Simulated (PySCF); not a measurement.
Run report: GaH₃F (charge −1), NMR shielding calculation

- system: GaH₃F, charge −1
- method: GIAO PBE0/pcSseg-3 NMR shielding, non-relativistic, gas phase (PySCF 2.14.0)

The geometry comes from this level: PBE0-D3(BJ)/def2-TZVPD. Figures and captions count atoms from 1; the log counts them from 0 in places.

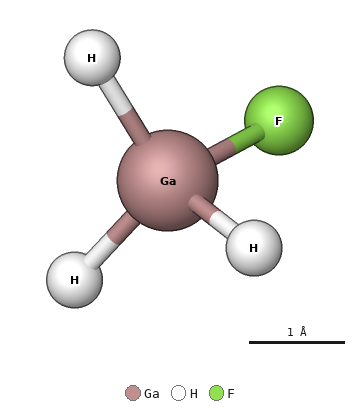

Fig. 1: The input geometry (ball-and-stick view, seen at a tilt). Sticks mark near contacts. Bond lengths as drawn: F–Ga 1.85 Å and Ga–H 1.62 Å.

### Input file
```
{"job": {"kind": "nmr", "xc": "PBE0", "basis": "pcSseg-3", "pop": true}, "charge": -1, "multiplicity": 1, "parts": [{"atoms": "0-3", "charge": 0, "multiplicity": 1}, {"atoms": "4-4", "charge": -1, "multiplicity": 1}]}
Ga    -0.306872    -0.309282    -0.099838
H      0.996431    -0.669409    -0.989291
H     -0.072200    -0.580788     1.478296
H     -0.861499     1.182643    -0.393781
F     -1.641712    -1.476511    -0.635558
```

The first line tells a small driver script what to run in PySCF; the rest is the geometry in Å.

Run as:
```bash
OMP_NUM_THREADS=1 python <driver script> task.json out
```

### The program's output
```
coarse grid: 20136 points
cycle   1  E = -2026.1975052995  dE = -8.160e-01  |g| = 1.178e+00  |ddm| = 1.418e+00
cycle   2  E = -2025.8929495039  dE =  3.046e-01  |g| = 1.964e+00  |ddm| = 1.121e+00
cycle   3  E = -2026.3132289363  dE = -4.203e-01  |g| = 2.325e-01  |ddm| = 8.346e-01
cycle   4  E = -2026.3201985866  dE = -6.970e-03  |g| = 1.087e-01  |ddm| = 9.897e-02
cycle   5  E = -2026.3211971281  dE = -9.985e-04  |g| = 1.496e-02  |ddm| = 3.150e-02
cycle   6  E = -2026.3212230591  dE = -2.593e-05  |g| = 2.450e-03  |ddm| = 9.827e-03
cycle   7  E = -2026.3212241628  dE = -1.104e-06  |g| = 1.679e-04  |ddm| = 1.591e-03
final grid: 41016 points
cycle   8  E = -2026.3211714701  dE = -1.008e-06  |g| = 2.480e-04  |ddm| = 3.044e-03
cycle   9  E = -2026.3211714684  dE =  1.726e-09  |g| = 3.171e-04  |ddm| = 2.033e-04
cycle  10  E = -2026.3211714754  dE = -6.975e-09  |g| = 5.168e-05  |ddm| = 7.895e-05
cycle  11  E = -2026.3211714755  dE = -1.487e-10  |g| = 1.359e-05  |ddm| = 1.875e-05
converged SCF energy = -2026.3211714755

GIAO shielding tensors (ppm)
atom      isotropic    diamagn.    paramagn.     s11        s22        s33       span
  0 Ga    1538.031    2632.991   -1094.959   1469.067   1469.126   1675.902    206.835
  1 H       26.825      28.074      -1.249     21.258     23.376     35.841     14.583
  2 H       26.825      28.074      -1.248     21.258     23.377     35.841     14.584
  3 H       26.824      28.075      -1.250     21.259     23.376     35.839     14.580
  4 F      451.691     471.642     -19.951    416.401    469.320    469.351     52.950

== part 1 alone, relaxed ==
coarse grid: 14832 points
cycle   1  E = -1926.3618402487  dE = -7.457e-01  |g| = 1.013e+00  |ddm| = 1.320e+00
cycle   2  E = -1926.3073018749  dE =  5.454e-02  |g| = 1.394e+00  |ddm| = 4.902e-01
cycle   3  E = -1926.4100288511  dE = -1.027e-01  |g| = 7.982e-02  |ddm| = 2.921e-01
cycle   4  E = -1926.4103646162  dE = -3.358e-04  |g| = 5.581e-03  |ddm| = 2.246e-02
cycle   5  E = -1926.4103708947  dE = -6.278e-06  |g| = 1.801e-03  |ddm| = 5.097e-03
final grid: 29408 points
cycle   6  E = -1926.4103490080  dE =  2.783e-07  |g| = 3.207e-03  |ddm| = 1.478e-03
cycle   7  E = -1926.4103480871  dE =  9.209e-07  |g| = 5.315e-03  |ddm| = 1.728e-03
cycle   8  E = -1926.4103496186  dE = -1.532e-06  |g| = 1.004e-04  |ddm| = 1.003e-03
cycle   9  E = -1926.4103496199  dE = -1.270e-09  |g| = 1.662e-06  |ddm| = 5.275e-05
cycle  10  E = -1926.4103496199  dE =  1.364e-12  |g| = 1.407e-07  |ddm| = 3.520e-06
converged SCF energy = -1926.4103496199

GIAO shielding tensors (ppm)
atom      isotropic    diamagn.    paramagn.     s11        s22        s33       span
  0 Ga    1158.109    2635.716   -1477.608    972.364    972.541   1529.421    557.057
  1 H       24.918      27.654      -2.736     19.895     22.163     32.695     12.800
  2 H       24.919      27.657      -2.738     19.894     22.163     32.700     12.805
  3 H       24.918      27.655      -2.737     19.895     22.163     32.697     12.802

== part 2 alone, relaxed ==
coarse grid: 1088 points
cycle   1  E = -99.6528234786  dE = -8.266e-02  |g| = 8.622e-01  |ddm| = 2.185e-01
cycle   2  E = -98.9418469907  dE =  7.110e-01  |g| = 2.229e+00  |ddm| = 1.468e+00
cycle   3  E = -99.7948914873  dE = -8.530e-01  |g| = 3.305e-02  |ddm| = 1.111e+00
cycle   4  E = -99.7949187884  dE = -2.730e-05  |g| = 2.458e-02  |ddm| = 2.575e-02
cycle   5  E = -99.7950101407  dE = -9.135e-05  |g| = 2.423e-03  |ddm| = 8.389e-03
cycle   6  E = -99.7950109921  dE = -8.514e-07  |g| = 2.596e-04  |ddm| = 7.193e-04
final grid: 11608 points
cycle   7  E = -99.7981550492  dE = -9.160e-06  |g| = 1.317e-03  |ddm| = 3.960e-03
cycle   8  E = -99.7981544626  dE =  5.866e-07  |g| = 2.404e-03  |ddm| = 1.334e-03
cycle   9  E = -99.7981553037  dE = -8.411e-07  |g| = 2.006e-05  |ddm| = 8.387e-04
cycle  10  E = -99.7981553038  dE = -3.674e-11  |g| = 7.791e-06  |ddm| = 1.390e-05
converged SCF energy = -99.7981553038

GIAO shielding tensors (ppm)
atom      isotropic    diamagn.    paramagn.     s11        s22        s33       span
  0 F      480.013     480.013      -0.000    480.013    480.013    480.013      0.000
```

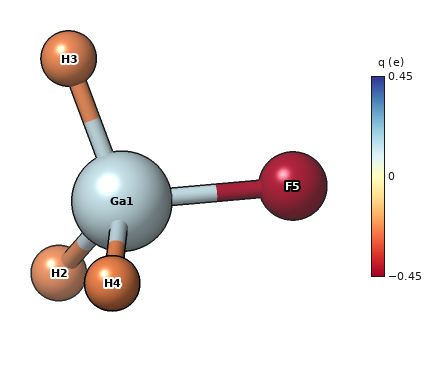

Fig. 2: Hirshfeld charges, as the colour of each atom (ball-and-stick view, seen at a tilt; atoms are numbered from 1 in the order of the input). By element: Ga +0.12, H −0.23 and F −0.43 e.

### Summary

```tsv
quantity	value
outcome	converged
total energy	−2026.321171 hartree
HOMO	−2.42 eV
LUMO	4.40 eV
isotropic shielding, Ga	1538.0 ppm
isotropic shielding, H	26.8 ppm
isotropic shielding, F	451.7 ppm
hardware	1 CPU thread, shared host
wall time	24 s
peak memory	1.1 GiB
```

### Notes

Spin–orbit coupling is left out, which matters for the heavy atoms.

Hardware used: one thread of AMD EPYC 9R14. The machine was shared with other jobs.
